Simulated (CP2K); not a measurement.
# CH5Si (SMILES C[SiH2]): PM6

Aim: the vertical doublet–quartet gap of CH5Si at PM6, from 2 runs. 

The calculation is run with CP2K 2026.2.

2 further runs of the same task are left out: 2 set aside as unsound or not needed. Runs told in other sessions of the task aren't counted.

## (1) The system as given

CH5Si: 7 atoms, total charge 0, spin state doublet. As SMILES, `C[SiH2]`. The shape is that of a PBE0-D4/def2-TZVP optimisation.

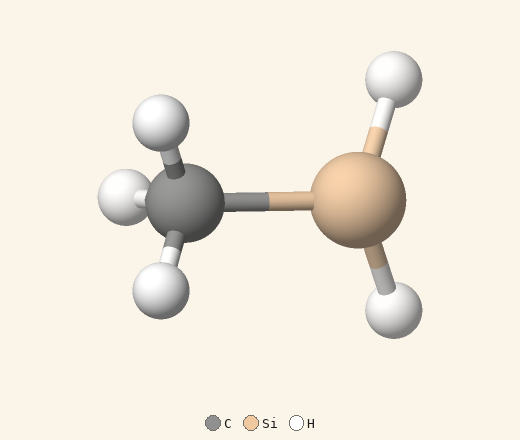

Viewed from a chosen angle; carbon grey, silicon light orange, hydrogen white.

## (2) The energy at PM6

Input file gas.inp:

```
&GLOBAL
  PROJECT gas
  RUN_TYPE ENERGY
  PRINT_LEVEL MEDIUM
&END

&FORCE_EVAL
  METHOD Quickstep
  &DFT
    MULTIPLICITY 2
    UNRESTRICTED_KOHN_SHAM T
    &QS
      METHOD PM6
      EPS_DEFAULT 1.0E-10
      &SE
        &COULOMB
          CUTOFF [angstrom] 50
          RC_RANGE [angstrom] 0
        &END
        &EXCHANGE
          CUTOFF [angstrom] 50
          RC_RANGE [angstrom] 0
        &END
      &END
    &END
    &POISSON
      PERIODIC NONE
      POISSON_SOLVER ANALYTIC
    &END
    &SCF
      SCF_GUESS ATOMIC
      EPS_SCF 1.0E-06
      MAX_SCF 150
      ADDED_MOS 8
      &DIAGONALIZATION
        ALGORITHM STANDARD
      &END
      &MIXING
        METHOD DIRECT_P_MIXING
        ALPHA 0.4
      &END
    &END
    &PRINT
      &MOMENTS
        PERIODIC F
        REFERENCE COM
        MAX_MOMENT 1
      &END
      &MO ON
        ENERGIES T
        OCCUPATION_NUMBERS T
        NDIGITS 6
        &EACH
          QS_SCF 0
        &END
        ADD_LAST NUMERIC
      &END
      &HIRSHFELD OFF
      &END
    &END
  &END
  &SUBSYS
    &CELL
      ABC 10.5 11.2 9.6
      PERIODIC NONE
    &END
    &COORD
      UNIT bohr
      C     -0.2316804    -1.5178280     0.1799019
      Si     0.3329697     1.9554886     0.5933740
      H     -0.3870159    -1.9934721    -1.8266093
      H      1.3212965    -2.6140581     0.9817127
      H     -1.9787322    -2.0932496     1.1139936
      H     -1.7980744     3.4891903    -0.4265112
      H      2.7412367     2.7741180    -0.6160507
    &END
    &TOPOLOGY
      &CENTER_COORDINATES
      &END
    &END
  &END
&END
```

Launch:

```sh
$ OMP_NUM_THREADS=1 cp2k.psmp gas.inp > gas.out
```

Output:

```text
CP2K| version string:                                       CP2K version 2026.2
[...]
 GLOBAL| Method name                                                        CP2K
[...]
 GLOBAL| Run type                                                         ENERGY
[...]
                             - Atoms:                                          7
[...]
                             - Spherical basis functions:                     18
[...]
 Number of electrons:                                                          7
[...]
     1 P_Mix/Diag. 0.40E+00    0.0     0.42825992        -6.1688506381 -6.17E+00
[...]
    17 DIIS/Diag.  0.26E-06    0.0     0.00000065        -9.6253886302 -2.38E-11
  *** SCF run converged in    17 steps ***
  Core-core repulsion energy [eV]:                            420.10424423144553
  Core Hamiltonian energy [eV]:                              -403.70358641309326
  Two-electron integral energy [eV]:                         -556.64160520387566
  Electronic energy [eV]:                                    -682.02438901503115
  Total energy [eV]:                                         -261.92014478358556
  Atomic reference energy [eV]:                               263.27214547280977
  Heat of formation [kcal/mol]:                                31.17787903283304
[...]
 SE_DIPOLE| Moment [Debye]          0.12042581       0.65529958       0.41930502
 SE_DIPOLE| Derivative [a.u.]       0.00000000       0.00000000       0.00000000
 ENERGY| Total FORCE_EVAL ( QS ) energy [hartree]             -9.625388630151519
[...]
```

Wall time 0.76 s (1 thread of Intel Xeon 6975P-C (Granite Rapids), shared host); peak memory 0.21 GiB.

## (3) The quartet

Input file run.inp:

```
&GLOBAL
   PROJECT_NAME run
   RUN_TYPE ENERGY
   PRINT_LEVEL MEDIUM
&END

&FORCE_EVAL
   METHOD QS
   &DFT
      CHARGE 0
      MULTIPLICITY 4
      LSD T
      &QS
         METHOD PM6
         EPS_DEFAULT 1.0E-10
         &SE
            &COULOMB
               CUTOFF [angstrom] 50
               RC_RANGE [angstrom] 0
            &END
            &EXCHANGE
               CUTOFF [angstrom] 50
               RC_RANGE [angstrom] 0
            &END
         &END
      &END
      &POISSON
         PERIODIC NONE
         POISSON_SOLVER ANALYTIC
      &END
      &SCF
         SCF_GUESS ATOMIC
         EPS_SCF 1.0E-06
         MAX_SCF 150
         ADDED_MOS 8
         &DIAGONALIZATION
            ALGORITHM STANDARD
         &END
         &MIXING
            METHOD DIRECT_P_MIXING
            ALPHA 0.4
         &END
      &END
      &PRINT
         &MOMENTS
            PERIODIC F
            REFERENCE COM
            MAX_MOMENT 1
         &END
         &MO ON
            ENERGIES T
            OCCUPATION_NUMBERS T
            NDIGITS 6
            &EACH
               QS_SCF 0
            &END
            ADD_LAST NUMERIC
         &END
         &HIRSHFELD OFF
         &END
      &END
   &END
   &SUBSYS
      &CELL
         ABC [angstrom] 10.5 11.2 9.6
         PERIODIC NONE
      &END
      &COORD
         UNIT bohr
         C     -0.2316804    -1.5178280     0.1799019
         Si     0.3329697     1.9554886     0.5933740
         H     -0.3870159    -1.9934721    -1.8266093
         H      1.3212965    -2.6140581     0.9817127
         H     -1.9787322    -2.0932496     1.1139936
         H     -1.7980744     3.4891903    -0.4265112
         H      2.7412367     2.7741180    -0.6160507
      &END
      &TOPOLOGY
         &CENTER_COORDINATES
         &END
      &END
   &END
&END
```

Launch:

```sh
$ OMP_NUM_THREADS=1 cp2k.psmp run.inp > run.out
```

Output:

```text
CP2K| version string:                                       CP2K version 2026.2
[...]
 GLOBAL| Method name                                                        CP2K
[...]
 GLOBAL| Run type                                                         ENERGY
[...]
                             - Atoms:                                          7
[...]
                             - Spherical basis functions:                     18
[...]
 Number of electrons:                                                          8
[...]
     1 P_Mix/Diag. 0.40E+00    0.0     0.43813573        -6.1688506381 -6.17E+00
[...]
    23 DIIS/Diag.  0.29E-06    0.0     0.00000082        -9.4421783302 -5.76E-12
  *** SCF run converged in    23 steps ***
  Core-core repulsion energy [eV]:                            420.10424423144553
  Core Hamiltonian energy [eV]:                              -393.63614590949726
  Two-electron integral energy [eV]:                         -566.80567461660223
  Electronic energy [eV]:                                    -677.03898321779843
  Total energy [eV]:                                         -256.93473898635284
  Atomic reference energy [eV]:                               263.27214547280977
  Heat of formation [kcal/mol]:                               146.14407699009493
[...]
 SE_DIPOLE| Moment [Debye]          0.59920897       3.67198149       0.49205628
 SE_DIPOLE| Derivative [a.u.]       0.00000000       0.00000000       0.00000000
 ENERGY| Total FORCE_EVAL ( QS ) energy [hartree]             -9.442178330244941
[...]
```

It took 0.78 s on 1 thread of Intel Xeon 6975P-C (Granite Rapids), shared host; peak memory 0.21 GiB.

## (4) Outcome

Level: PM6.

| quantity | value |
| --- | --- |
| doublet: total energy | -9.62539 Eh |
| doublet: dipole moment | 0.79 D |
| doublet: HOMO energy (highest over α and β) | -7.07 eV |
| doublet: LUMO energy (lowest over α and β) | -1.12 eV |
| doublet: heat of formation | 31.2 kcal/mol |
| quartet: total energy | -9.44218 Eh |
| quartet: dipole moment | 3.75 D |
| quartet: HOMO energy (highest over α and β) | -5.80 eV |
| quartet: LUMO energy (lowest over α and β) | -4.32 eV |
| quartet: heat of formation | 146.1 kcal/mol |
| vertical energy of the quartet above the doublet | 4.985 eV |

In words: At this shape the quartet lies 4.99 eV (481 kJ/mol) above the doublet.
